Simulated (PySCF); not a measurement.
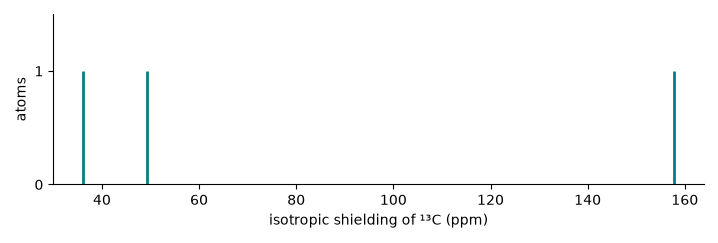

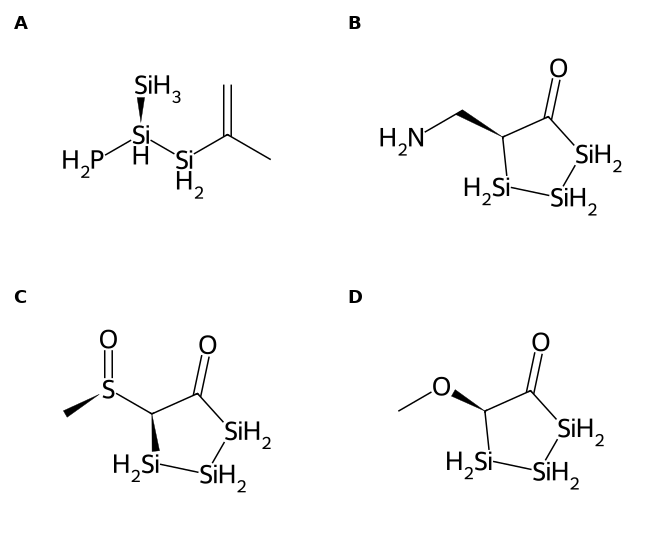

The sticks are computed shieldings of one of the molecules, for one fixed geometry (GFN2-xTB) with near-equal lines merged to their mean. Low shielding means a high chemical shift. Method: GIAO PBE0/pcSseg-1 NMR shielding, non-relativistic, gas phase (PySCF 2.14.0).

Match the spectrum to a structure.

A, `C=C(C)[SiH2][Si@H]([SiH3])P`. Its 3 C atoms give lines at 36.0, 49.2, 157.8 ppm.

The geometry is semi-empirical. Around P, Si such bond lengths and angles can be off by a tenth of an ångström or more and by several degrees, and values that hang on the shape move with them.

Time and hardware: 4 timed runs behind this (PBE0/pcSseg-1 NMR shielding; inputs of 18 to 20 atoms) needed 37 to 57 s of wall time each, on one thread of Arm Neoverse V1. The hosts were shared, so the times are rough.
